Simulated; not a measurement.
C2H3BN (charge −1)

The calculation's input:

```
crystal:
  periodic: [false, false, false]
  atoms:
    - {symbol: C, position_ang: [-0.104517, 0.669717, -0.115798]}
    - {symbol: N, position_ang: [0.417157, -0.485501, 0.165459]}
    - {symbol: B, position_ang: [1.598645, -1.504086, 0.312297]}
    - {symbol: C, position_ang: [0.157609, -1.722939, 0.581457]}
    - {symbol: H, position_ang: [-0.801733, -2.155870, 0.848694]}
    - {symbol: H, position_ang: [-1.175689, 0.837488, -0.017158]}
    - {symbol: H, position_ang: [0.549256, 1.467725, -0.452247]}
basis:
  gaussian: {orbitals: "def2-TZVPPD.json"}
total_charge: -1
hamiltonian: {xc: pbe0, dispersion: d4}
output: {orbitals: {seedname: orbitals}}
```

Launched as:

```sh
dft run in.yaml --threads 2 --pin off --events-out ev --progress --plain --max-ram 4352MiB
```

Geometry: PBE0-D4/def2-TZVPD; the highest occupied orbital lies above zero, a sign that basis and functional describe the outermost electron poorly.

The calculation used an electronic-structure code, RKS PBE0-D4/def2-TZVPPD.

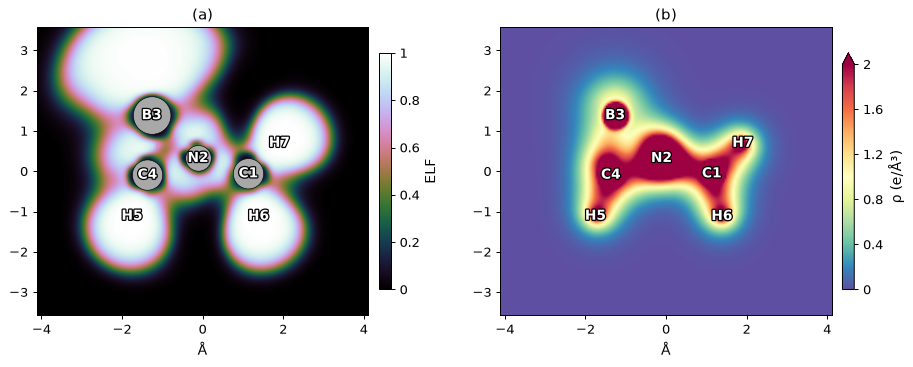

Figure 1. (a) ELF; (b) total electron density on the molecular plane. Grey discs cover the atomic cores in the ELF map.

> What do the fields say about this system?

Atoms in the plane: C, N, B and H.
C–N (1.30 Å): ρ is about 2.6 e/Å³ halfway; the ELF peaks at about 0.90 between the atoms: localised, covalent bonding.
C–B (1.48 Å): ρ at the midpoint is about 1.5 e/Å³; the ELF peaks at about 0.90 between the atoms: localised, covalent bonding.
B–N (1.57 Å): ρ at the midpoint is about 1.3 e/Å³; the ELF peaks at about 0.85 between the atoms: a polar covalent bond.
C–H (1.09 Å): ρ is about 2 e/Å³ halfway; the ELF climbs to about 1 towards the hydrogen, as it does in any bond to H: a covalent bond by its length.

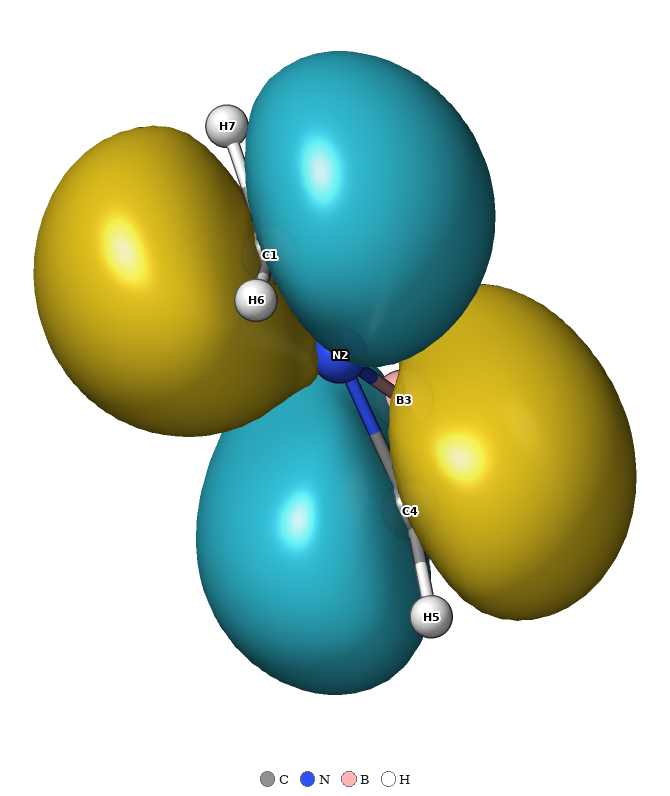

Figure 2. The HOMO−1 at ±0.08 Å⁻³ᐟ² (yellow and cyan are the two phases), seen at an oblique angle.

> Where does this orbital lie, and at what energy?

Its weight (Hirshfeld) is mainly on C1 (about 40 %), C4 (about 30 %), B3 (about 10 %) and N2 (about 10 %); it changes sign across the molecular plane (π type); π-bonding across B3–C4; π-antibonding (a node) across N2–B3 and N2–C4. Its energy is −0.72 eV.

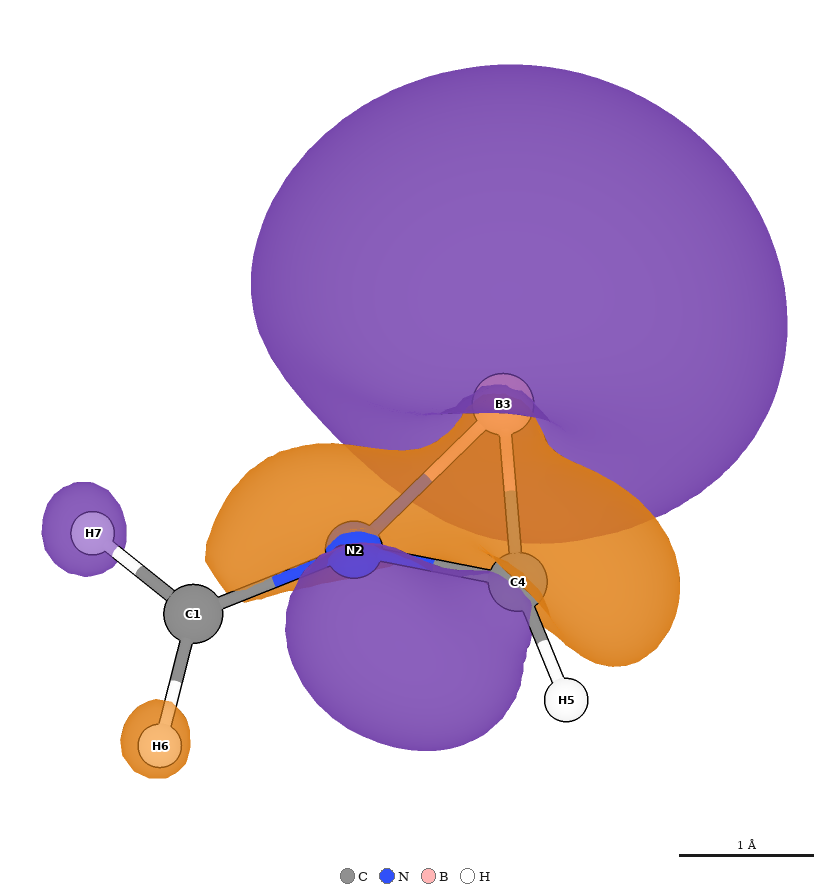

Figure 3. The HOMO at ±0.06 Å⁻³ᐟ² (orange and purple are the two phases), seen at a tilt.

> What is the character of this orbital?

By Hirshfeld shares it lies mainly on B3 (about 85 %), C4 (about 10 %) and N2 (about 5 %); it is symmetric in the molecular plane (an in-plane orbital: σ, lone-pair or in-plane π type). Its energy is 0.37 eV.

The PBE0-D4/def2-TZVPPD run behind this (7 atoms in its input) took 2.3 s on 2 threads of Arm Neoverse V2. The host was shared, so the time is rough. The program was a development build.
